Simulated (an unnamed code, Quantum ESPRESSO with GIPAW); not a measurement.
# Telling kinds of oxygen apart in Al₂Si₆H₄O₁₇ glass

Hydrous aluminosilicate glass of composition Al₂Si₆H₄O₁₇, as a cell of 29 atoms that classical molecular dynamics quenched from the melt and PBE-D3(BJ) relaxed. Before the relaxation alkali ions were replaced by H on the nearest anion. Each point is one O atom, with its shielding from a GIPAW calculation (PBE, Quantum ESPRESSO), turned into a shift against liquid water by a line through measured crystals, and its coupling from the field gradient by the unnamed code.

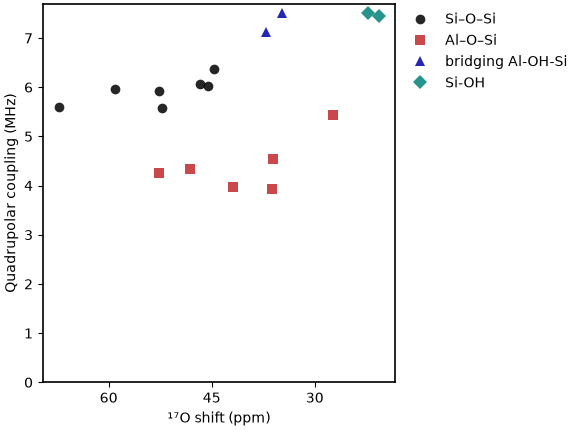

Oxygens in Si–O–Si bridges average 52.6 ppm and oxygens of kind Si-OH 21.4 ppm. The two don't overlap on this axis. Computed so, ¹⁷O couplings come out about 10 to 20 % above those measured in silica. The cell is small and was quenched fast, so it shows how the kinds of atom differ, not how many of each a real glass holds.

Measured cost of this study's runs, whether or not they are used above (Al2Si6H4O17, 29 atoms, k-mesh 2×2×2), on shared hosts:

| program | run | level | cutoff | hardware | wall time |
| --- | --- | --- | --- | --- | --- |
| unnamed code | cell relaxation | PBE-D3(BJ) | 420 eV | 4 threads of Arm Neoverse V1 | 59 s |
| unnamed code | SCF and fields at the nuclei | PBE | 420 eV | 4 threads of Arm Neoverse V1 | 7.8 s |

Each time is that of one step. Some steps read the files of earlier runs, which need not all be listed here.

[This study's Quantum ESPRESSO runs used a patched development version (8.0dev).]
